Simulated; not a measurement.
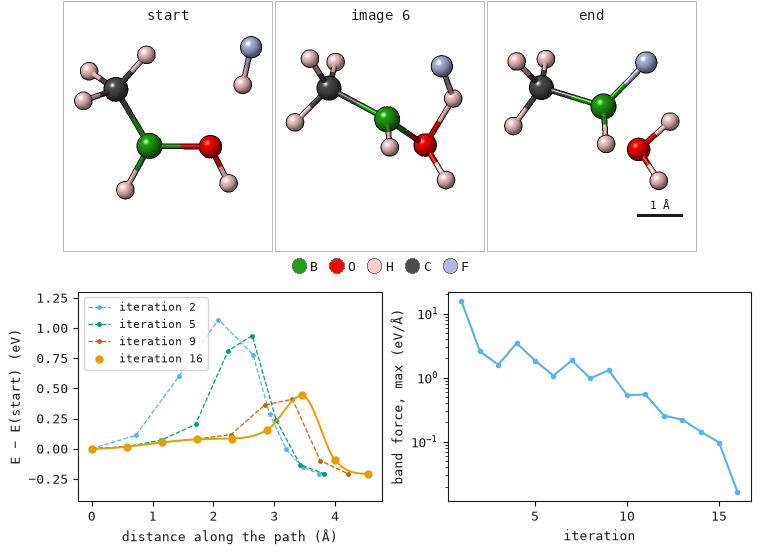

A nudged-elastic-band calculation for CH$_{6}$BFO. Images are numbered from 0 (start) to 8 (end). The plot follows the band through its iterations. A ball-and-stick model, seen at a tilt.

Level of theory: RKS PBE/def2-SVP. Run with 7 movable images; climbing image; force threshold 0.05 eV/Å; iteration limit 60; starting path through a guess of the saddle point.

Judge this run.

The result is final at these settings. The band converged in 16 iterations. The largest component of the band force went from 16 to 0.016 eV/Å. The climbing image converged on the top of the path. Its vibrational analysis gives one imaginary mode (648i cm⁻¹), as a transition state must have. The first iteration put the highest image at 3.23 eV. Forward barrier 0.44 eV, backward barrier 0.65 eV, with image 6 at the top; the reaction energy is −0.21 eV.

Timing: of two timed runs behind this, the shorter took 51 s of wall time and the longer 2.6 min, on 2 threads of Intel Xeon Platinum 8259CL (Skylake/Cascade Lake). The hosts were shared with other jobs. The program was a development build.
